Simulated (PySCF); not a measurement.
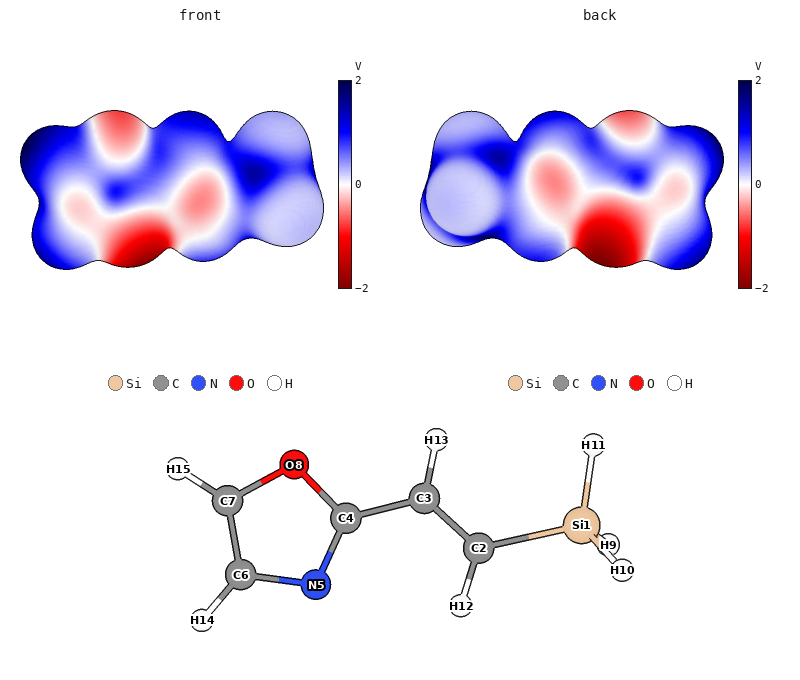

The picture shows: C5H7NOSi (SMILES [SiH3]/C=C/c1ncco1). The electrostatic potential painted on the density surface at 0.004 e/bohr³, seen from the front and from behind; red is negative and blue positive. The bare structure is drawn below in the same view.

Geometry: GFN2-xTB.

These are results of PBE0/pcSseg-1, SCF density, gas phase, non-relativistic in PySCF 2.14.0, not measurements.

```xyz
15

Si    3.1796    0.5011   -0.2820
C     1.4416   -0.1535   -0.0106
C     0.3221    0.5528   -0.1852
C    -0.9934    0.0130    0.0338
N    -1.3028   -1.1953    0.4196
C    -2.6588   -1.2183    0.4808
C    -3.1344    0.0055    0.1211
O    -2.0802    0.7934   -0.1647
H     3.8327   -0.3154   -1.3078
H     3.9192    0.3989    0.9782
H     3.1191    1.8975   -0.7170
H     1.3177   -1.1796    0.3116
H     0.3394    1.5854   -0.5054
H    -3.1902   -2.0993    0.7745
H    -4.1160    0.4218    0.0311
```

> Which sites attract a positive test charge, and which a negative one?

A positive charge is drawn to the negative regions and a negative charge to the positive ones. The most negative region (about −1.9 V) lies over N5, the most positive (about +1.9 V) over Si1 and H15. N5 is a likely acceptor of a hydrogen bond.

Timing: the PBE0/pcSseg-1 NMR shielding run behind this (15 atoms in its input) took 57 s of wall time on one thread of Arm Neoverse N1, with a peak memory of 0.8 GiB. The host was shared, so the time is rough.
